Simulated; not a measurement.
```xyz
11
charge 0, multiplicity 1
B    -0.3407    1.1142    0.4256
C     0.4941   -0.0631   -0.1919
C    -0.1206   -1.4557   -0.1109
O    -0.2816    2.3909   -0.0113
H     0.2984    2.4972   -0.7702
Cl   -1.4046    0.8429    1.8125
H     0.7487    0.1792   -1.2316
H     1.4553   -0.0598    0.3434
H    -1.0644   -1.5052   -0.6588
H    -0.3324   -1.7300    0.9237
H     0.5478   -2.2105   -0.5306
```

Describe the molecule in this file.

Formula C₂H₆BClO. The point group is C1. Coordination: 1 B trigonal planar; 2 C tetrahedral; 1 O bent.

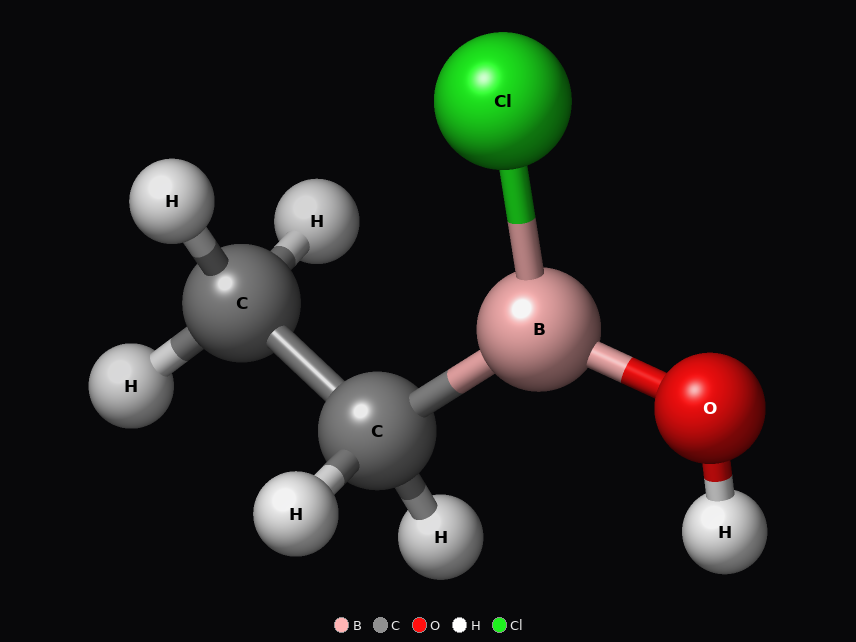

The picture comes from a calculation with the program.

The PBE-D4/def2-SVP run behind this (11 atoms in its input) took 0.65 s of wall time on 4 threads of Arm Neoverse V2. The host was shared, and the program was a development build.
